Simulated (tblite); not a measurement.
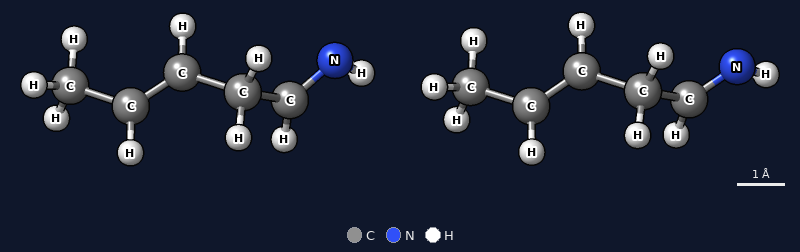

Two geometries of C$_{5}$H$_{9}$N, drawn at one scale. One is the start of a relaxation, the other its converged end. A ball-and-stick model, seen from a free direction.

The calculation used GFN2-xTB geometry optimisation, gas phase (tblite). 

Q: Which one is relaxed?

A: The right one is the relaxed one. The largest move after the best rigid fit is that of an H atom, 0.22 Å. By element the largest moves are H 0.22 Å, N 0.16 Å, C 0.04 Å. Among the contacts that change: C–N 1.301 → 1.253 Å, C–H 1.101 → 1.083 Å, H–N 1.035 → 1.018 Å, C–C 1.504 → 1.492 Å. Bond angles that change, for instance: C–N–H 109.4° → 115.9°, N–C–H 121.1° → 125.1°, C–C–H 117.9° → 114.3°. The energy falls by 3.19 kcal/mol in 58 geometry steps. Cost: 0.42 s on 1 thread of Arm Neoverse N1, on a shared host.
